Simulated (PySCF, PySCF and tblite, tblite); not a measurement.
# C3H7BN2O2: a path driven as rotation about a bond, and NMR exchange

How fast is rotation about a bond in C3H7BN2O2 (`COB(N)OCC#N`), and when do the exchanging lines merge?

Computed with tblite 0.8.0 (tight binding) and PySCF 2.14.0 (DFT, with response routines of our own); each step states its level. Atoms count from 0 throughout.

### 1 The molecule as given

15 atoms, charge 0, multiplicity 1; geometry from: force field or distance geometry start.

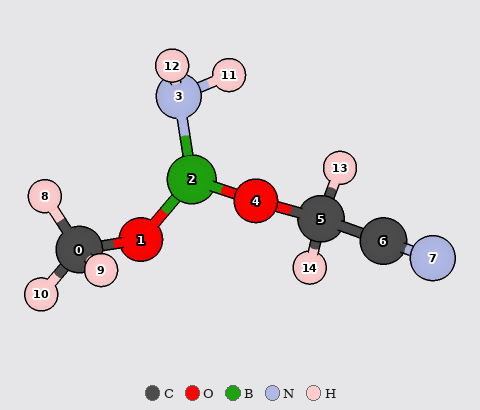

The starting geometry (carbon dark grey, oxygen red, boron green, nitrogen light blue, hydrogen pink), atoms numbered.

### 2 GFN2-xTB relaxation, start minimum

The job: settings as JSON, then the geometry in Å.

```
{"job": {"xc": "GFN2-xTB", "basis": "xTB", "kind": "relax"}, "charge": 0, "multiplicity": 1}
C      2.339400    -0.041200    -0.822800
O      1.250300    -0.886100    -0.518400
B      0.406100    -0.221300     0.484500
N      0.663600    -0.397400     1.959600
O     -0.699600     0.658500     0.036900
C     -1.863600    -0.117900    -0.155300
C     -2.939500     0.757200    -0.617800
N     -3.789300     1.447700    -0.974600
H      2.969800     0.166200     0.072400
H      1.975900     0.911100    -1.282500
H      2.971900    -0.549800    -1.569300
H     -0.214000    -0.785100     2.398300
H      0.815900     0.546700     2.382600
H     -2.184100    -0.586600     0.800700
H     -1.707200    -0.893800    -0.927100
```

On the command line:

```bash
$ OMP_NUM_THREADS=1 python ens_run.py task.json out
```

One launch serves the whole session.

What it wrote:

```text
step      E/eV     max force
  0    -685.05198    2.722
  1    -685.26370    3.549
  2    -685.13861    5.433
  3    -685.45105    0.640
  4    -685.46700    0.383
  5    -685.48538    0.327
  6    -685.50272    0.420
  7    -685.53212    0.353
  8    -685.55849    0.489
  9    -685.58879    0.630
 10    -685.63223    0.705
 11    -685.69614    0.892
 12    -685.77264    0.909
 13    -685.86101    0.851
 14    -685.93262    0.645
 15    -685.96617    0.744
 16    -685.99299    0.397
 17    -686.01400    0.500
 18    -686.03554    0.421
 19    -686.06505    0.515
 20    -686.08629    0.527
 21    -686.12572    0.556
 22    -686.17928    0.694
 23    -686.25927    0.763
 24    -686.32856    0.816
 25    -686.32866    1.939
 26    -686.40617    0.818
 27    -686.44042    0.446
 28    -686.47804    0.308
 29    -686.49919    0.292
 30    -686.51143    0.313
 31    -686.52496    0.285
 32    -686.53676    0.381
 33    -686.54858    0.365
 34    -686.56279    0.516
 35    -686.57635    0.362
 36    -686.59114    0.282
 37    -686.59996    0.287
 38    -686.61596    0.362
 39    -686.63103    0.388
 40    -686.64465    0.247
 41    -686.65218    0.227
 42    -686.65709    0.191
 43    -686.66223    0.208
 44    -686.66839    0.242
 45    -686.67377    0.247
 46    -686.67769    0.421
 47    -686.68187    0.160
 48    -686.68662    0.275
 49    -686.69126    0.340
 50    -686.69517    0.225
 51    -686.70016    0.211
 52    -686.70781    0.255
 53    -686.72021    0.366
 54    -686.73501    1.014
 55    -686.74899    0.363
 56    -686.75141    1.112
 57    -686.76633    0.523
 58    -686.77462    0.331
 59    -686.79296    0.697
 60    -686.82153    1.348
 61    -686.84451    1.348
 62    -686.87508    1.592
 63    -686.88256    0.874
 64    -686.91583    0.585
 65    -686.92995    0.325
 66    -686.94828    0.464
 67    -686.96336    0.437
 68    -686.97279    0.304
 69    -686.98580    0.223
 70    -686.99315    0.259
 71    -686.99790    0.257
 72    -687.00425    0.206
 73    -687.01581    0.188
 74    -687.02134    0.201
 75    -687.02643    0.184
 76    -687.03107    0.197
 77    -687.03550    0.151
 78    -687.03961    0.150
 79    -687.04378    0.174
 80    -687.04965    0.228
 81    -687.05851    0.214
 82    -687.06968    0.430
 83    -687.07994    0.267
 84    -687.08655    0.366
 85    -687.08961    0.162
 86    -687.09196    0.106
 87    -687.09453    0.125
 88    -687.09597    0.243
 89    -687.09788    0.148
 90    -687.09986    0.095
 91    -687.10240    0.133
 92    -687.10384    0.079
 93    -687.10481    0.084
 94    -687.10551    0.074
 95    -687.10618    0.057
 96    -687.10669    0.043
 97    -687.10695    0.065
 98    -687.10709    0.048
 99    -687.10719    0.049
100    -687.10726    0.034
101    -687.10732    0.030
102    -687.10739    0.025
103    -687.10747    0.029
104    -687.10756    0.036
105    -687.10766    0.046
106    -687.10778    0.036
107    -687.10788    0.026
108    -687.10795    0.034
109    -687.10799    0.034
110    -687.10804    0.054
111    -687.10812    0.049
112    -687.10823    0.061
113    -687.10839    0.045
114    -687.10861    0.047
115    -687.10889    0.046
116    -687.10927    0.055
117    -687.10976    0.051
118    -687.11043    0.056
119    -687.11120    0.072
120    -687.11221    0.083
121    -687.11299    0.208
122    -687.11418    0.146
123    -687.11512    0.165
124    -687.11639    0.195
125    -687.11744    0.171
126    -687.11880    0.338
127    -687.12061    0.128
128    -687.12210    0.323
129    -687.12391    0.235
130    -687.12501    0.111
131    -687.12662    0.141
132    -687.12830    0.095
133    -687.12938    0.353
134    -687.13121    0.210
135    -687.13303    0.252
136    -687.13459    0.175
137    -687.13602    0.173
138    -687.13747    0.174
139    -687.13911    0.125
140    -687.14181    0.100
141    -687.14377    0.152
142    -687.14578    0.111
143    -687.13581    0.848
144    -687.14782    0.122
145    -687.14896    0.157
146    -687.15063    0.108
147    -687.15239    0.285
148    -687.15403    0.199
149    -687.15553    0.193
150    -687.15779    0.174
151    -687.15908    0.078
152    -687.15995    0.150
153    -687.16047    0.096
154    -687.16111    0.090
155    -687.16145    0.113
156    -687.16188    0.084
157    -687.16214    0.072
158    -687.16238    0.039
159    -687.16253    0.028
160    -687.16263    0.017
161    -687.16269    0.016
162    -687.16274    0.013
163    -687.16278    0.016
164    -687.16282    0.012
165    -687.16285    0.010
166    -687.16287    0.011
167    -687.16289    0.009
168    -687.16290    0.011
169    -687.16292    0.012
170    -687.16294    0.012
171    -687.16295    0.010
172    -687.16296    0.011
173    -687.16298    0.011
174    -687.16300    0.011
175    -687.16302    0.014
176    -687.16305    0.017
177    -687.16310    0.018
178    -687.16318    0.022
179    -687.16328    0.024
180    -687.16336    0.018
181    -687.16341    0.017
182    -687.16347    0.025
183    -687.16352    0.021
184    -687.16360    0.023
185    -687.16368    0.016
186    -687.16374    0.016
187    -687.16380    0.020
188    -687.16386    0.020
189    -687.16390    0.018
190    -687.16393    0.016
191    -687.16395    0.012
192    -687.16396    0.011
193    -687.16398    0.009
194    -687.16399    0.007
195    -687.16400    0.008
196    -687.16401    0.013
197    -687.16402    0.012
198    -687.16403    0.010
199    -687.16404    0.005
200    -687.16404    0.005
201    -687.16405    0.009
202    -687.16405    0.007
203    -687.16407    0.010
204    -687.16408    0.009
205    -687.16410    0.009
206    -687.16411    0.009
207    -687.16411    0.008
208    -687.16412    0.009
209    -687.16413    0.006
210    -687.16414    0.004
211    -687.16414    0.004
212    -687.16414    0.002
```

Gain 2.112 eV; displacement 0.97 Å root mean square.

### 3 Relaxed scan, rotation

The job: settings as JSON, then the geometry in Å.

```
{"job": {"xc": "GFN2-xTB", "basis": "xTB", "coordinate": [["t", [3, 2, 1, 0], 0.5], ["t", [4, 2, 1, 0], 0.5]], "kind": "drive"}, "charge": 0, "multiplicity": 1}
C      1.958157     0.154995    -0.757761
O      0.610927    -0.131047    -0.483700
B      0.090016    -0.127493     0.781037
N      0.819308     0.108716     1.958054
O     -1.252307    -0.404692     0.927204
C     -2.052727    -0.609088    -0.213531
C     -2.252912     0.616435    -0.963892
N     -2.403050     1.595571    -1.533687
H      2.621118    -0.572010    -0.278008
H      2.224155     1.159594    -0.416225
H      2.085243     0.099680    -1.839468
H      0.374306     0.111120     2.855907
H      1.796144     0.330504     1.984652
H     -3.026097    -0.976874     0.135480
H     -1.596693    -1.347422    -0.888832
```

What it wrote:

```text
point  coordinate     E/eV
  0    102.900     -687.14042
  1    117.600     -687.07472
  2    132.500     -686.98180
  3    147.500     -686.88125
  4    162.800     -686.79990
  5    178.300     -686.76453
  6    193.700     -686.78007
  7    208.900     -686.83189
  8    223.900     -686.90424
  9    238.700     -686.95626
 10    253.500     -686.98635
 11    268.300     -686.99367
```

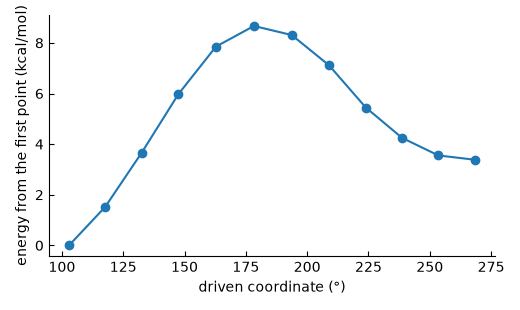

Energy along the scan.

### 4 Nudged elastic band, leg 1

The job, as its differences from that of step 3:

```diff
@@ -1,2 +1,2 @@
-{"job": {"xc": "GFN2-xTB", "basis": "xTB", "coordinate": [["t", [3, 2, 1, 0], 0.5], ["t", [4, 2, 1, 0], 0.5]], "kind": "drive"}, "charge": 0, "multiplicity": 1}
+{"job": {"xc": "GFN2-xTB", "basis": "xTB", "kind": "neb"}, "charge": 0, "multiplicity": 1}
 C      1.958157     0.154995    -0.757761
```

What it wrote:

```text
image   E - E0 / eV
  0       0.0000
  1       0.0696
  2       0.2552
  3       0.4005
  4       0.2971
  5       0.1943
  6       0.1649
```

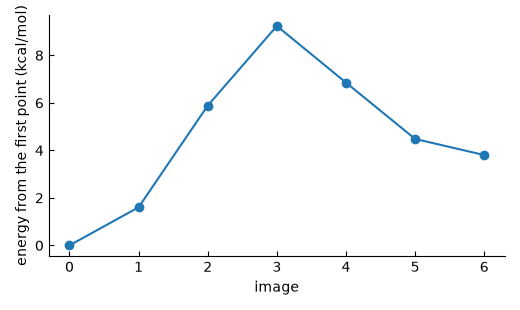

Energy along the band.

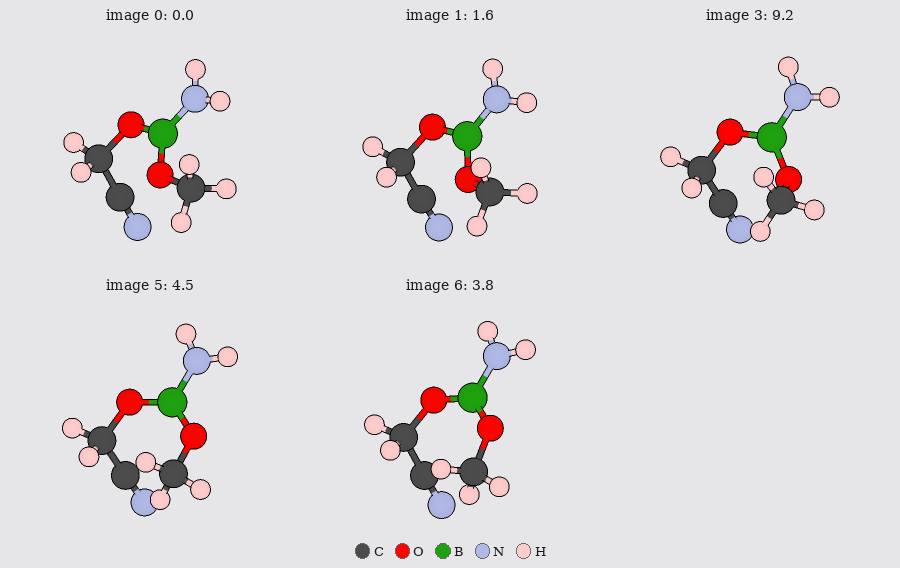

Images along the band, with energies in kcal/mol.

### 5 Saddle search, leg 1

The job: settings as JSON, then the geometry in Å.

```
{"job": {"xc": "GFN2-xTB", "basis": "xTB", "kind": "saddle"}, "charge": 0, "multiplicity": 1}
C      1.723683     0.053504    -1.022969
O      0.791926     0.686026    -0.181487
B      0.152472     0.115366     0.901775
N      0.678567     0.227341     2.193839
O     -1.057202    -0.539380     0.801854
C     -1.717617    -0.672581    -0.433286
C     -2.081325     0.605253    -1.017442
N     -2.378890     1.611325    -1.469473
H      2.007754    -0.935488    -0.652215
H      2.620874     0.676623    -1.080827
H      1.303580    -0.048351    -2.030461
H      0.168369    -0.059074     3.008760
H      1.518078     0.739530     2.390261
H     -2.634930    -1.246041    -0.246353
H     -1.095338    -1.214053    -1.161976
```

What it wrote:

```text
step      E/eV     max force
  0    -686.76368   0.0220
  1    -686.76525   0.1352
  2    -686.76462   0.0434
  3    -686.76538   0.0279
  4    -686.76634   0.0797
  5    -686.76587   0.0105
  6    -686.76655   0.0152
  7    -686.76728   0.0276
  8    -686.76807   0.0381
  9    -686.76897   0.0298
 10    -686.77020   0.0589
 11    -686.76944   0.0145
 12    -686.77020   0.0186
 13    -686.77082   0.0244
 14    -686.77153   0.0218
 15    -686.77252   0.0314
 16    -686.77372   0.0228
 17    -686.77508   0.0546
 18    -686.77430   0.0166
 19    -686.77506   0.0221
 20    -686.77603   0.0341
 21    -686.77701   0.0218
 22    -686.77830   0.0405
 23    -686.77957   0.0465
 24    -686.78078   0.0433
 25    -686.78214   0.0878
 26    -686.78147   0.0187
 27    -686.78236   0.0270
 28    -686.78321   0.0324
 29    -686.78400   0.0304
 30    -686.78493   0.0372
 31    -686.78590   0.0291
 32    -686.78677   0.0801
 33    -686.78641   0.0135
 34    -686.78699   0.0287
 35    -686.78746   0.0331
 36    -686.78789   0.0196
 37    -686.78826   0.0524
 38    -686.78811   0.0088
 39    -686.78835   0.0176
 40    -686.78854   0.0201
 41    -686.78868   0.0123
 42    -686.78875   0.0220
 43    -686.78878   0.0024
lowest wavenumbers (cm-1): -135.8 27.4 79.8 103.7 160.3 169.5
```

Point group C1; 1 imaginary mode, 136i cm⁻¹, carried by O1, C0, H10, H8. Steps downhill from it reached both ends.

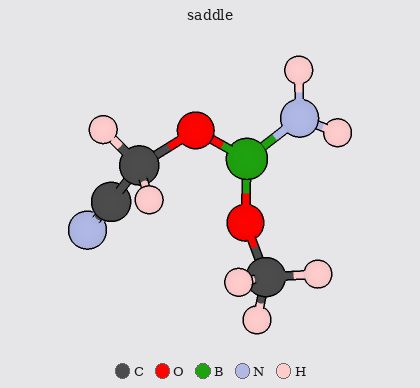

The saddle point.

### 6 Shieldings, start: PBE0/pcSseg-1

The job: settings as JSON, then the geometry in Å.

```
{"job": {"kind": "nmr", "xc": "PBE0", "basis": "pcSseg-1", "pop": false}, "charge": 0, "multiplicity": 1}
C      1.958157     0.154995    -0.757761
O      0.610927    -0.131047    -0.483700
B      0.090016    -0.127493     0.781037
N      0.819308     0.108716     1.958054
O     -1.252307    -0.404692     0.927204
C     -2.052727    -0.609088    -0.213531
C     -2.252912     0.616435    -0.963892
N     -2.403050     1.595571    -1.533687
H      2.621118    -0.572010    -0.278008
H      2.224155     1.159594    -0.416225
H      2.085243     0.099680    -1.839468
H      0.374306     0.111120     2.855907
H      1.796144     0.330504     1.984652
H     -3.026097    -0.976874     0.135480
H     -1.596693    -1.347422    -0.888832
```

What it wrote:

```text
coarse grid: 12984 points
cycle   1  E = -402.7250443674  dE =  1.189e+00  |g| = 8.808e-01  |ddm| = 3.375e+00
cycle   2  E = -402.4981814942  dE =  2.269e-01  |g| = 1.399e+00  |ddm| = 1.522e+00
cycle   3  E = -402.8603753681  dE = -3.622e-01  |g| = 2.602e-01  |ddm| = 1.013e+00
cycle   4  E = -402.8731860455  dE = -1.281e-02  |g| = 8.689e-02  |ddm| = 1.967e-01
cycle   5  E = -402.8746382633  dE = -1.452e-03  |g| = 2.065e-02  |ddm| = 6.392e-02
cycle   6  E = -402.8747160053  dE = -7.774e-05  |g| = 6.029e-03  |ddm| = 1.442e-02
cycle   7  E = -402.8747230606  dE = -7.055e-06  |g| = 1.117e-03  |ddm| = 4.079e-03
final grid: 126840 points
cycle   8  E = -402.9367972632  dE = -2.614e-05  |g| = 1.342e-02  |ddm| = 2.345e-02
cycle   9  E = -402.9367594862  dE =  3.778e-05  |g| = 1.984e-02  |ddm| = 1.706e-02
cycle  10  E = -402.9368297112  dE = -7.023e-05  |g| = 1.549e-03  |ddm| = 1.062e-02
cycle  11  E = -402.9368301950  dE = -4.838e-07  |g| = 5.746e-04  |ddm| = 1.254e-03
cycle  12  E = -402.9368302582  dE = -6.319e-08  |g| = 1.839e-04  |ddm| = 4.548e-04
cycle  13  E = -402.9368302650  dE = -6.799e-09  |g| = 3.332e-05  |ddm| = 1.239e-04
cycle  14  E = -402.9368302652  dE = -2.469e-10  |g| = 7.299e-06  |ddm| = 2.816e-05
converged SCF energy = -402.9368302652

GIAO shielding tensors (ppm)
atom      isotropic    diamagn.    paramagn.     s11        s22        s33       span
  0 C      133.256     244.138    -110.882    106.311    108.885    184.571     78.260
  1 O      273.570     400.226    -126.655    166.635    301.085    352.991    186.356
  2 B       80.544     199.166    -118.622     64.594     87.670     89.369     24.775
  3 N      219.096     319.431    -100.335    184.417    221.219    251.652     67.235
  4 O      263.331     395.195    -131.864    183.394    285.046    321.552    138.157
  5 C      136.136     243.739    -107.603    114.598    120.377    173.433     58.835
  6 C       63.834     262.111    -198.277    -53.875    -48.441    293.818    347.693
  7 N      -37.621     340.619    -378.240   -201.546   -189.703    278.388    479.934
  8 H       28.041      29.804      -1.763     24.312     25.676     34.135      9.824
  9 H       27.956      30.581      -2.625     24.396     25.569     33.904      9.508
 10 H       27.551      29.277      -1.726     23.158     25.803     33.691     10.534
 11 H       29.500      31.678      -2.178     22.998     26.641     38.861     15.863
 12 H       29.755      32.521      -2.766     22.923     27.739     38.604     15.681
 13 H       27.343      25.158       2.185     22.401     26.606     33.022     10.621
 14 H       27.035      29.199      -2.164     23.742     25.997     31.368      7.626
```

Wall time 17 s (1 thread of INTEL XEON PLATINUM 8581C at 2.10GHz, shared host); peak memory 0.77 GiB.

Key values: HOMO -7.80 eV, LUMO 0.54 eV; dipole 4.31 D.

### 7 Shieldings, saddle of leg 1: PBE0/pcSseg-1

The job: settings as JSON, then the geometry in Å.

```
{"job": {"kind": "nmr", "xc": "PBE0", "basis": "pcSseg-1", "pop": false}, "charge": 0, "multiplicity": 1}
C      1.663631     0.129564    -1.010298
O      0.772954     0.714572    -0.099037
B      0.140194     0.057208     0.940800
N      0.679045     0.058866     2.233112
O     -1.083967    -0.560397     0.799656
C     -1.750505    -0.620800    -0.438127
C     -1.850744     0.657306    -1.119486
N     -1.961402     1.655193    -1.664803
H      2.555934    -0.252464    -0.500246
H      1.956429     0.907815    -1.716071
H      1.201662    -0.696638    -1.564743
H      0.172639    -0.284921     3.028083
H      1.523460     0.548392     2.464031
H     -2.767286    -0.983598    -0.234668
H     -1.252042    -1.330097    -1.118204
```

What it wrote:

```text
coarse grid: 12984 points
cycle   1  E = -402.7034126017  dE =  1.187e+00  |g| = 9.043e-01  |ddm| = 3.385e+00
cycle   2  E = -402.4537333272  dE =  2.497e-01  |g| = 1.451e+00  |ddm| = 1.632e+00
cycle   3  E = -402.8454800013  dE = -3.917e-01  |g| = 2.732e-01  |ddm| = 1.092e+00
cycle   4  E = -402.8597547449  dE = -1.427e-02  |g| = 8.596e-02  |ddm| = 2.050e-01
cycle   5  E = -402.8611773344  dE = -1.423e-03  |g| = 2.012e-02  |ddm| = 6.524e-02
cycle   6  E = -402.8612515703  dE = -7.424e-05  |g| = 6.123e-03  |ddm| = 1.441e-02
cycle   7  E = -402.8612588529  dE = -7.283e-06  |g| = 1.154e-03  |ddm| = 4.055e-03
final grid: 126840 points
cycle   8  E = -402.9227942799  dE = -2.487e-05  |g| = 1.238e-02  |ddm| = 2.265e-02
cycle   9  E = -402.9227636616  dE =  3.062e-05  |g| = 1.806e-02  |ddm| = 1.581e-02
cycle  10  E = -402.9228220650  dE = -5.840e-05  |g| = 1.463e-03  |ddm| = 9.884e-03
cycle  11  E = -402.9228225020  dE = -4.370e-07  |g| = 5.099e-04  |ddm| = 1.191e-03
cycle  12  E = -402.9228225491  dE = -4.712e-08  |g| = 2.017e-04  |ddm| = 4.327e-04
cycle  13  E = -402.9228225573  dE = -8.166e-09  |g| = 3.955e-05  |ddm| = 1.333e-04
cycle  14  E = -402.9228225576  dE = -3.092e-10  |g| = 1.210e-05  |ddm| = 3.388e-05
converged SCF energy = -402.9228225576

GIAO shielding tensors (ppm)
atom      isotropic    diamagn.    paramagn.     s11        s22        s33       span
  0 C      131.779     244.156    -112.378    103.455    108.899    182.982     79.527
  1 O      303.320     399.514     -96.194    255.590    281.850    372.519    116.930
  2 B       79.415     198.272    -118.857     61.491     87.977     88.778     27.288
  3 N      205.835     318.319    -112.484    158.138    207.311    252.057     93.920
  4 O      253.578     395.042    -141.464    163.462    280.971    316.303    152.841
  5 C      135.878     243.208    -107.331    115.633    116.844    175.155     59.522
  6 C       65.276     262.078    -196.802    -52.202    -45.983    294.013    346.215
  7 N      -43.245     340.166    -383.411   -208.559   -192.352    271.177    479.736
  8 H       27.861      29.432      -1.570     23.348     25.940     34.296     10.948
  9 H       27.446      29.408      -1.962     23.866     24.959     33.514      9.648
 10 H       27.771      31.132      -3.361     22.955     26.347     34.010     11.055
 11 H       29.337      31.259      -1.921     23.185     26.673     38.154     14.969
 12 H       29.463      31.662      -2.199     23.427     26.791     38.170     14.743
 13 H       27.110      25.327       1.783     22.267     26.433     32.631     10.364
 14 H       27.121      28.978      -1.857     23.633     25.851     31.879      8.245
```

It took 17 s on 1 thread of INTEL XEON PLATINUM 8581C at 2.10GHz, shared host; peak memory 0.79 GiB.

Key values: HOMO -7.82 eV, LUMO 0.35 eV; dipole 4.15 D.

[end of part 1 of 2]

Hardware for the timed runs behind this: one thread of Intel Xeon Platinum 8581C. The machines were shared with other jobs.
